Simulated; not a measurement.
# H3OSi (doublet): what the fields show

The calculation's input:

```
crystal:
  periodic: [false, false, false]
  atoms:
    - {symbol: H, position_ang: [-1.053180, -1.107706, -0.841104]}
    - {symbol: Si, position_ang: [-0.024137, 0.487389, 0.383820]}
    - {symbol: O, position_ang: [-0.423043, -1.033831, -0.122737]}
    - {symbol: H, position_ang: [1.096562, 0.307493, 1.345161]}
    - {symbol: H, position_ang: [0.403898, 1.346755, -0.765041]}
basis:
  gaussian: {orbitals: def2-TZVPP}
magnetization: {spin_polarized: true, initial_magnetization: 1}
hamiltonian: {xc: pbe0, dispersion: d4}
output: {orbitals: {seedname: orbitals}}
```

Launched as:

```sh
dft run in.yaml --threads 2 --pin off --events-out ev --progress --plain --max-ram 4352MiB
```

The product side of a reaction path; geometry: PBE0-D4/def2-TZVP.

Level of theory: UKS PBE0-D4/def2-TZVPP.

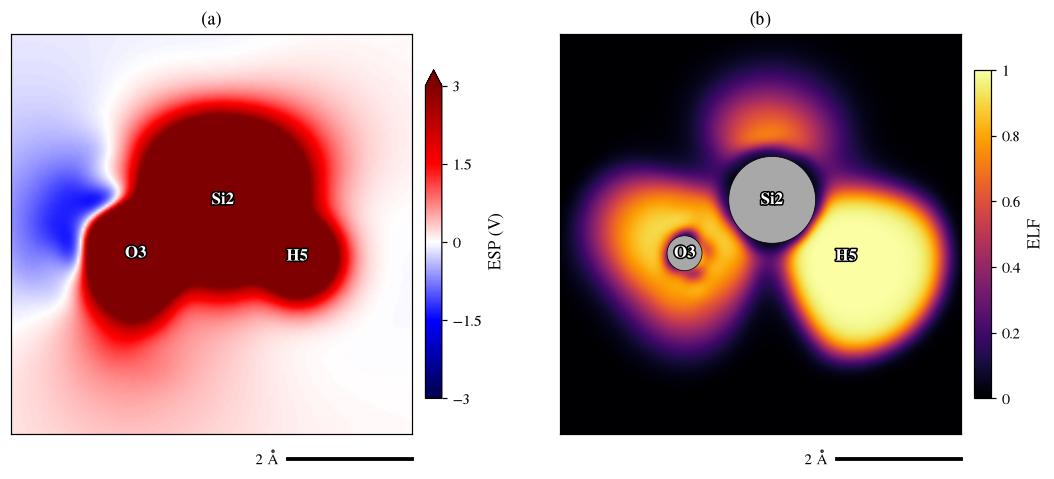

Figure 1. (a) molecular electrostatic potential; (b) electron localisation function on the plane of atoms O3, Si2 and H5. Grey discs cover the atomic cores in the ELF map.

**Read the bonding off the picture.**

The section cuts through Si, O and H sites. Si–O (1.65 Å): the ELF peaks at about 0.85 between the atoms (a polar covalent bond). Si–H (1.50 Å): the ELF climbs to about 1 towards the hydrogen, as it does in any bond to H. The ELF also peaks beside O3, away from the bonds: non-bonding electrons, paired or unpaired. In this plane, outside the dense part of the molecule, the potential is most negative (−1.4 V) near O3.

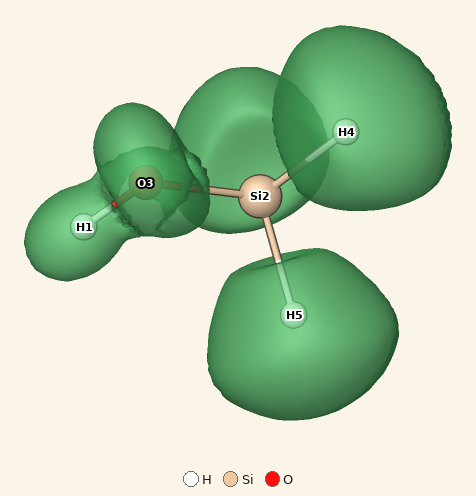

Figure 2. Isosurface of the ELF at 0.8 (green), seen at a tilt. Core shells and regions of very low density are left out.

**What do the ELF domains correspond to?**

The surface consists of two regions around hydrogen nuclei, one lobe on Si, pointing away from the bonds (non-bonding electrons) and one joined region spread over several atoms (H, O), in which their bonds and any lone pairs are merged.


 O–H (0.96 Å): the ELF climbs to about 1 towards the hydrogen; an ordinary covalent bond to hydrogen.

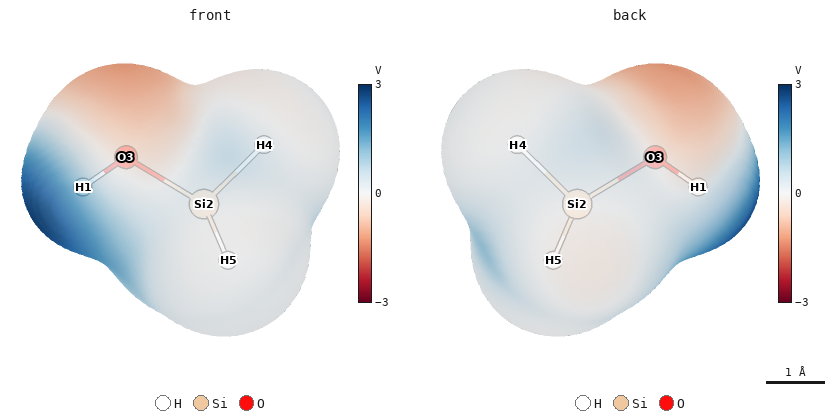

Figure 3. The molecular electrostatic potential painted on the density surface at 0.002 e/bohr³, seen from the front and from behind; red is negative and blue positive.

**Describe the electrostatic potential map.**

The most negative region (about −1.2 V) lies over O3, the most positive (about +2.8 V) over H1. O3 is a likely acceptor of a hydrogen bond.

The PBE0-D4/def2-TZVPP run behind this (5 atoms in its input) needed 1.2 s of wall time on 2 threads of Arm Neoverse V1. The host was shared, so the time is rough. The program was a development build.
